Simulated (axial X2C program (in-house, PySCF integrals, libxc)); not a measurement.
## Run report: NiSi, relativistic diatomic calculation

System: NiSi, single determinant with M_S = 1 and |Λ| = 1 (not the lowest found).
Method: PBE0, spin-free X2C-1e, Ni dyall-cv3z, Si dyall-v3z (cores contracted) (axial X2C program (in-house, PySCF integrals, libxc)).

## The input
```
{"zs": [28, 14], "q": 0, "bas": ["dyall-cv3z", "dyall-v3z"], "levels": ["PBE0", "HF", "B97-3"], "cc": true, "r0": 2.26, "thr": -2.0, "nmax": 90, "npts": 10, "nst": 2, "ntry": 6}
```

The line is the task of a batch: nuclear charges, charge, bases, the levels to run, a first guess of the distance and further settings. This report covers PBE0 without spin-orbit coupling. The log is that of the reference distance 2.186 Å, started from orbitals converged before.

Hardware: 1 thread of Arm Neoverse V1, 24 GiB of memory available, shared host.

The run was one of a batch that the task file lists, launched with:
```bash
python <driver script> task.json out
```

## Output
```
spin-free X2C-1e  PBE0
basis functions 151  fitting functions 897  grid points 5081
iter        total energy     max residual
   1      -1810.313524364     5.19e-05
   2      -1810.313524161     1.87e-04
   3      -1810.313524402     1.68e-05
   4      -1810.313524408     1.20e-05
   5      -1810.313524414     3.49e-06
   6      -1810.313524415     1.20e-06
converged
one-electron -2703.24635503  Coulomb 882.49340706  exact exchange -20.66185713  xc functional -63.79234542  nuclear repulsion 94.89362611
```

## The points of the curve

| R (Å) | E (hartree) | dipole (D; origin at the first atom, positive when the second is positive) | highest filled (eV) | lowest empty (eV) |
| --- | --- | --- | --- | --- |
| 1.902 | −1810.292997 | −1.65 | −5.16 | −3.34 |
| 1.989 | −1810.305274 | −1.69 | −5.14 | −3.31 |
| 2.055 | −1810.310415 | −1.70 | −5.13 | −3.30 |
| 2.120 | −1810.312965 | −1.69 | −5.13 | −3.29 |
| 2.186 | −1810.313524 | −1.67 | −5.13 | −3.29 |
| 2.263 | −1810.312302 | −1.63 | −5.14 | −3.29 |
| 2.339 | −1810.309614 | −1.57 | −5.16 | −3.29 |
| 2.437 | −1810.304698 | −1.48 | −5.18 | −3.30 |
| 2.558 | −1810.297350 | −1.35 | −5.22 | −3.33 |

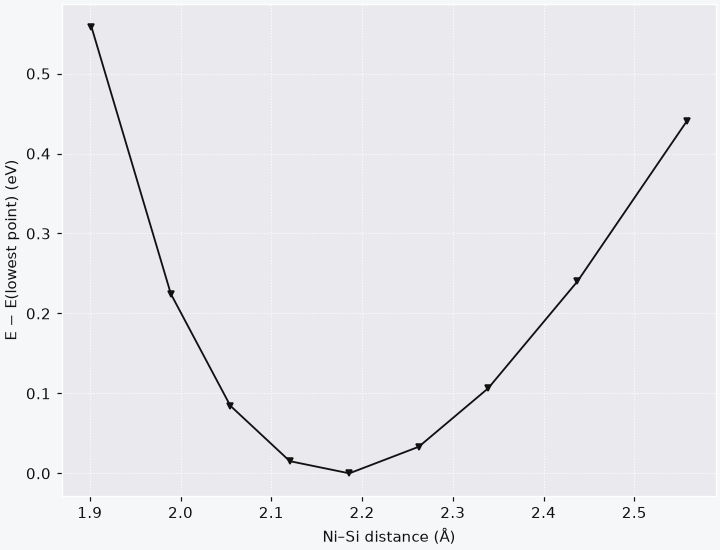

**Figure 1.** Energy at 9 bond lengths, for one set of occupations held fixed; the line joins the points. A polynomial of degree 6 through 9 points gives rₑ = 2.175 Å, ωₑ = 378.7 cm⁻¹, ωₑxₑ = 1.6 cm⁻¹ and Bₑ = 0.1889 cm⁻¹. The minimum lies 2.12 eV below Ni + Si, each computed as one determinant at the same level.

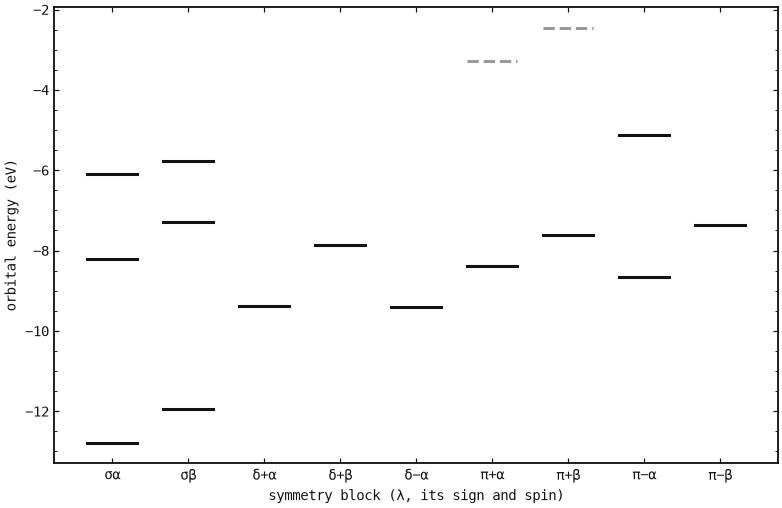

**Figure 2.** Orbital energies near the frontier at 2.19 Å, filled (solid) and empty (dashed); a label such as π−α means λ = −1 and α spin. The highest filled orbital (π−α; 79 % Si p, 13 % Ni p) lies at −5.13 eV, the lowest empty one (π+α; 76 % Si p, 17 % Ni p) at −3.29 eV.

## Results in brief

```
                    quantity                value
                     outcome            converged
              bond length rₑ              2.175 Å
                          ωₑ           378.7 cm⁻¹
       energy at the minimum  −1810.31355 hartree
   depth below the fragments              2.12 eV
largest ⟨S²⟩ along the curve                 2.01
                   wall time                3.2 s
```

## Notes

Limits: 9 of the 10 points asked for were kept.
